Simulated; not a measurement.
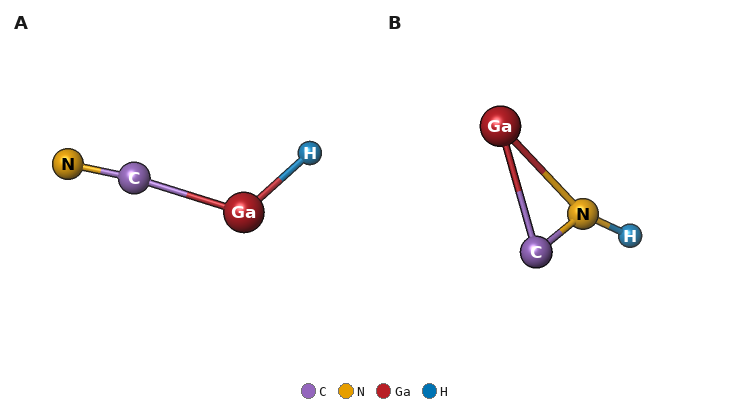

2 stationary structures of one formula. Charge 0, doublet. Geometries: PBE0-D4/def2-TZVP. Electronic energies: PBE-D4/def2-TZVPP, without zero-point energy. No frequency run is at hand to confirm each as a minimum.

**Which is lowest in energy, and by how much?**

A is lowest; B lies 0.403 eV above it (Cs).

Give E(B) − E(A) in eV at these levels too: ωB97M-V/def2-TZVPP; PBE0-D4/def2-TZVP; PBE-D4/def2-TZVPP; PBE0-D4/def2-TZVPP; B3LYP-D4/def2-TZVPP; UHF-CCSD(T) (frozen core)/def2-TZVPP; r2SCAN-D4/def2-TZVPP.

```csv
level,E(B) − E(A) (eV)
ωB97M-V/def2-TZVPP,+0.558
PBE0-D4/def2-TZVP,+0.504
PBE-D4/def2-TZVPP,+0.403
PBE0-D4/def2-TZVPP,+0.489
B3LYP-D4/def2-TZVPP,+0.463
UHF-CCSD(T) (frozen core)/def2-TZVPP,+0.816
r2SCAN-D4/def2-TZVPP,+0.563
```

Time and hardware: 14 timed runs behind this (inputs of 4 atoms) took 1.5 to 34 s of wall time each (median 4 s), on 2 threads of Arm Neoverse V2. The hosts were shared, so the times are rough. The program was a development build.
